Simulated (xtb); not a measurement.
## Geometry relaxation, with input and output: C2H10Ga2O2 (part 1 of 4)

The run: geometry relaxation of C2H10Ga2O2. Method and program: GFN0-xTB (xtb 6.7.1).

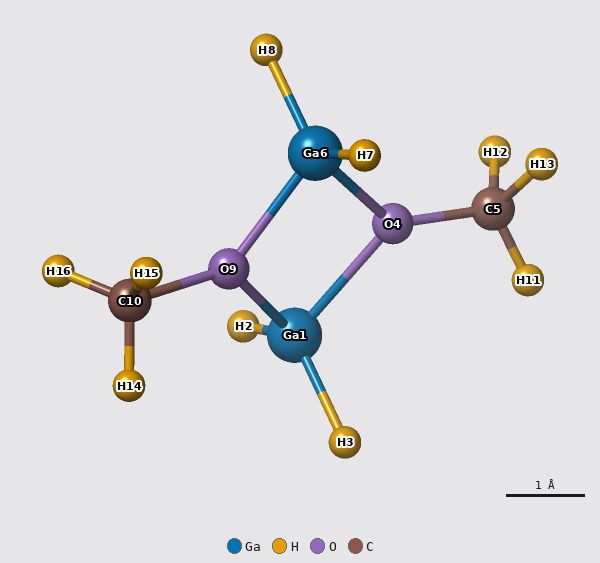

The structure as given in the input (ball-and-stick view, seen at a tilt; atoms are numbered from 1 in the order of the input). Sticks mark near contacts. Bond lengths as drawn: C–H 1.05 to 1.15 Å, C–O 1.41 to 1.53 Å, Ga–H 1.33 to 1.64 Å and Ga–O 1.86 to 2.02 Å.

## The input (struc.tmol)
```
$coord
     -0.910054307097      2.689533809612      0.788922862509  ga
     -3.146866429033      3.734646842837      0.298179885205  h
      1.476065075945      4.092806635237      2.163093905814  h
     -0.951647179100     -0.789055143337      2.067228099512  o
     -1.522911386575     -1.588390396793      4.542353583024  c
      0.137005144035     -2.530381075396     -0.882691072813  ga
      2.653534526938     -3.850770513195     -0.609304394363  h
     -2.082799442779     -3.914133030154     -2.249700054106  h
      0.730360249907      0.741679709393     -2.047631639599  o
      1.829160402332      1.745275459659     -4.520565040807  c
     -0.991955037339     -0.223384525192      5.880506446394  h
     -3.584772663893     -2.195313736239      4.791891917781  h
     -0.640579361726     -3.419875162258      4.946452617514  h
      2.765009471030      3.529460380225     -4.054993215483  h
      3.277616579596      0.329983975882     -4.931070246860  h
      0.286501377755      2.107063526219     -5.957191532532  h
$end
```

## File xcontrol
```
$chrg 0
$spin 0
$end
```

Command:
```bash
xtb struc.tmol -I xcontrol -o sloppy --gfn 0 | tee out.txt
```

## Log
```
* xtb version 6.7.1
   ID    Z sym.   atoms
    1   31 ga     1, 6
    2    1 h      2, 3, 7, 8, 11-16
    3    8 o      4, 9
    4    6 c      5, 10

           -------------------------------------------------
          |                Calculation Setup                |
           -------------------------------------------------

          program call               : xtb struc.tmol -I xcontrol -o sloppy --gfn 0
          coordinate file            : struc.tmol
          omp threads                :                     1

molecular fragmentation (1/2 indicates fragments):
1111111122111222
# atoms in fragment 1/2:    11     5
 fragment masses (1/2) :      174.51       31.03
CMA distance (Bohr)    :   4.481
constraining FC (au)   :  0.0500

           -------------------------------------------------
          |                 G F N 0 - x T B                 |
           -------------------------------------------------

      * Hamiltonian:
        H0-scaling (s, p, d)           2.000000    2.486800    2.270000
        zeta-weighting                 1.000000
      * Dispersion:
        s8                             2.850000
        a1                             0.800000
        a2                             4.600000
        s9                             0.000000
      * Repulsion:
        kExp                           1.500000
        rExp                           1.000000
      * Coulomb:
        alpha                          0.000000
        third order                    atomic
        anisotropic                    false
      * Polar bond correction:
        rad-shift                      0.053700
        strength                      -0.012900
        en-exp                         3.484700
        en-scale                       0.509700

          ...................................................
          :                      SETUP                      :
          :.................................................:
          :  # basis functions                  56          :
          :  # atomic orbitals                  54          :
          :  # shells                           34          :
          :  # electrons                        36          :
          :  electronic temp.          300.0000000     K    :
          :  accuracy                    1.0000000          :
          :  -> integral cutoff          0.2500000E+02      :
          :  -> integral neglect         0.1000000E-07      :
          ...................................................
  Checking positiv definite overlap ...  done.

         #    Occupation            Energy/Eh            Energy/eV
      -------------------------------------------------------------
         1        2.0000           -0.6663106             -18.1312
       ...           ...                  ...                  ...
        12        2.0000           -0.4952217             -13.4757
        13        2.0000           -0.4854457             -13.2096
        14        2.0000           -0.4812649             -13.0959
        15        2.0000           -0.4314712             -11.7409
        16        2.0000           -0.4263333             -11.6011
        17        2.0000           -0.4237115             -11.5298
        18        2.0000           -0.4160120             -11.3203 (HOMO)
        19                         -0.2036752              -5.5423 (LUMO)
        20                         -0.1758210              -4.7843
        21                         -0.1590946              -4.3292
        22                         -0.1507211              -4.1013
        23                         -0.1427679              -3.8849
       ...                                ...                  ...
        54                          4.1570050             113.1179
      -------------------------------------------------------------
                  HL-Gap            0.2123368 Eh            5.7780 eV
             Fermi-level            0.0000000 Eh            0.0000 eV

 EHT (total)                   0 d,  0 h,  0 min,  0.006 sec
 EHT setup                      ...        0 min,  0.000 sec (  1.807%)
 Coordination number            ...        0 min,  0.000 sec (  0.910%)
 EEQ model density              ...        0 min,  0.000 sec (  1.037%)
 D4 Dispersion                  ...        0 min,  0.000 sec (  3.281%)
 Integral evaluation            ...        0 min,  0.002 sec ( 31.086%)
 Cholesky factorization         ...        0 min,  0.000 sec (  0.928%)
 Zeroth order Hamiltonian       ...        0 min,  0.001 sec (  9.251%)
 Gradient calculation           ...        0 min,  0.003 sec ( 49.833%)

         :::::::::::::::::::::::::::::::::::::::::::::::::::::
         ::                     SUMMARY                     ::
         :::::::::::::::::::::::::::::::::::::::::::::::::::::
         :: total energy             -18.794399102159 Eh    ::
         :: gradient norm              0.144436222584 Eh/a0 ::
         :: HOMO-LUMO gap              5.777978584399 eV    ::
         ::.................................................::
         :: H0 energy                -18.844895343022 Eh    ::
         :: repulsion energy           0.150479645393 Eh    ::
         :: electrostat energy        -0.075223540469 Eh    ::
         :: -> Gsolv                   0.000000000000 Eh    ::
         ::    -> Gsasa                0.000000000000 Eh    ::
         ::    -> Gshift               0.000000000000 Eh    ::
         :: dispersion energy         -0.005081546408 Eh    ::
         :: short-range corr.         -0.019678317653 Eh    ::
         :: add. restraining           0.000000000000 Eh    ::
         :: total charge              -0.000000000000 e     ::
         :::::::::::::::::::::::::::::::::::::::::::::::::::::

      -----------------------------------------------------------
     |                   =====================                   |
     |                        A N C O P T                        |
     |                   =====================                   |
     |               Approximate Normal Coordinate               |
     |                Rational Function Optimizer                |
      -----------------------------------------------------------
      -----------------------------------------------------------
     |                   =====================                   |
     |                        A N C O P T                        |
     |                   =====================                   |
     |               Approximate Normal Coordinate               |
     |                Rational Function Optimizer                |
      -----------------------------------------------------------

          ...................................................
          :                      SETUP                      :
          :.................................................:
          :   optimization level            sloppy          :
          :   max. optcycles                   200          :
          :   ANC micro-cycles                  20          :
          :   degrees of freedom                42          :
          :.................................................:
          :   RF solver                   davidson          :
          :   write xtbopt.log                true          :
          :   linear?                        false          :
          :   energy convergence         0.1000000E-03 Eh   :
          :   grad. convergence          0.6000000E-02 Eh/α :
          :   maxmium RF displ.          1.0000000          :
          :   Hlow (freq-cutoff)         0.1000000E-01      :
          :   Hmax (freq-cutoff)         5.0000000          :
          :   S6 in model hess.         20.0000000          :
          ...................................................

generating ANC from exact Hessian ...
Using Lindh-Hessian (1995)
 Shifting diagonal of input Hessian by    9.6469771978201068E-003
 Lowest  eigenvalues of input Hessian
    0.000000    0.000000    0.000000    0.000000    0.000000    0.000000
    0.010000    0.011882    0.012577    0.013657    0.014535    0.014822
    0.015065    0.016158    0.017892    0.019932    0.023233    0.027112
 Highest eigenvalues
    0.963417    1.047942    1.084705    1.146270    1.251962    1.503897

........................................................................
.............................. CYCLE    1 ..............................
........................................................................
     Diagonalization            ...        0 min,  0.000 sec
 * total energy  :   -18.7943991 Eh     change        0.0000000E+00 Eh
   gradient norm :     0.1444362 Eh/α   predicted     0.0000000E+00 (   0.00%)
   displ. norm   :     0.2958684 α      lambda       -0.2967702E-01
   maximum displ.:     0.1466367 α      in ANC's #20, #36, #23, ...

........................................................................
.............................. CYCLE    2 ..............................
........................................................................
     Diagonalization            ...        0 min,  0.000 sec
 * total energy  :   -18.8142780 Eh     change       -0.1987895E-01 Eh
   gradient norm :     0.0595721 Eh/α   predicted    -0.1613744E-01 ( -18.82%)
   displ. norm   :     0.2066109 α      lambda       -0.7976718E-02
   maximum displ.:     0.0879796 α      in ANC's #9, #36, #23, ...

........................................................................
.............................. CYCLE    3 ..............................
........................................................................
     Diagonalization            ...        0 min,  0.000 sec
 * total energy  :   -18.8193723 Eh     change       -0.5094243E-02 Eh
   gradient norm :     0.0217032 Eh/α   predicted    -0.4158614E-02 ( -18.37%)
   displ. norm   :     0.1635206 α      lambda       -0.1783258E-02
   maximum displ.:     0.1081620 α      in ANC's #9, #13, #36, ...

........................................................................
.............................. CYCLE    4 ..............................
........................................................................
     Diagonalization            ...        0 min,  0.000 sec
 * total energy  :   -18.8205945 Eh     change       -0.1222217E-02 Eh
   gradient norm :     0.0109801 Eh/α   predicted    -0.9154703E-03 ( -25.10%)
   displ. norm   :     0.1750711 α      lambda       -0.8732345E-03
   maximum displ.:     0.1268874 α      in ANC's #9, #19, #13, ...

........................................................................
.............................. CYCLE    5 ..............................
........................................................................
     Diagonalization            ...        0 min,  0.000 sec
 * total energy  :   -18.8212531 Eh     change       -0.6585873E-03 Eh
   gradient norm :     0.0119725 Eh/α   predicted    -0.4499991E-03 ( -31.67%)
   displ. norm   :     0.2681012 α      lambda       -0.1002333E-02
   maximum displ.:     0.1884302 α      in ANC's #9, #19, #30, ...

........................................................................
.............................. CYCLE    6 ..............................
........................................................................
     Diagonalization            ...        0 min,  0.000 sec
 * total energy  :   -18.8221351 Eh     change       -0.8819821E-03 Eh
   gradient norm :     0.0198792 Eh/α   predicted    -0.5371889E-03 ( -39.09%)
   displ. norm   :     0.7292792 α      lambda       -0.3028942E-02
   maximum displ.:     0.4757997 α      in ANC's #9, #19, #30, ...

........................................................................
.............................. CYCLE    7 ..............................
........................................................................
     Diagonalization            ...        0 min,  0.000 sec
 * total energy  :   -18.8253624 Eh     change       -0.3227283E-02 Eh
   gradient norm :     0.0492437 Eh/α   predicted    -0.2319954E-02 ( -28.11%)
   displ. norm   :     0.7761737 α      lambda       -0.4392928E-02
   maximum displ.:     0.4664756 α      in ANC's #9, #19, #30, ...

........................................................................
.............................. CYCLE    8 ..............................
........................................................................
     Diagonalization            ...        0 min,  0.000 sec
 * total energy  :   -18.8250496 Eh     change        0.3127213E-03 Eh
   gradient norm :     0.0787010 Eh/α   predicted    -0.3519711E-02 (*******%)
   displ. norm   :     0.3659205 α      lambda       -0.6133150E-02
   maximum displ.:     0.2542776 α      in ANC's #9, #13, #19, ...

........................................................................
.............................. CYCLE    9 ..............................
........................................................................
     Diagonalization            ...        0 min,  0.000 sec
 * total energy  :   -18.8294382 Eh     change       -0.4388512E-02 Eh
   gradient norm :     0.0545835 Eh/α   predicted    -0.3477184E-02 ( -20.77%)
   displ. norm   :     0.2518246 α      lambda       -0.5630124E-02
   maximum displ.:     0.1614999 α      in ANC's #9, #13, #36, ...

........................................................................
.............................. CYCLE   10 ..............................
........................................................................
     Diagonalization            ...        0 min,  0.000 sec
 * total energy  :   -18.8336710 Eh     change       -0.4232881E-02 Eh
   gradient norm :     0.0332797 Eh/α   predicted    -0.2993581E-02 ( -29.28%)
   displ. norm   :     0.3577647 α      lambda       -0.6908909E-02
   maximum displ.:     0.1419831 α      in ANC's #13, #36, #30, ...

........................................................................
.............................. CYCLE   11 ..............................
........................................................................
     Diagonalization            ...        0 min,  0.000 sec
 * total energy  :   -18.8383358 Eh     change       -0.4664813E-02 Eh
   gradient norm :     0.0337661 Eh/α   predicted    -0.3896610E-02 ( -16.47%)
   displ. norm   :     0.2925345 α      lambda       -0.3617191E-02
   maximum displ.:     0.1012567 α      in ANC's #14, #30, #23, ...
```

Time and hardware: the xtb run behind this (16 atoms in its input) needed 0.18 s of wall time on one thread of Intel Xeon at 2.7 GHz. The host was shared with other jobs.
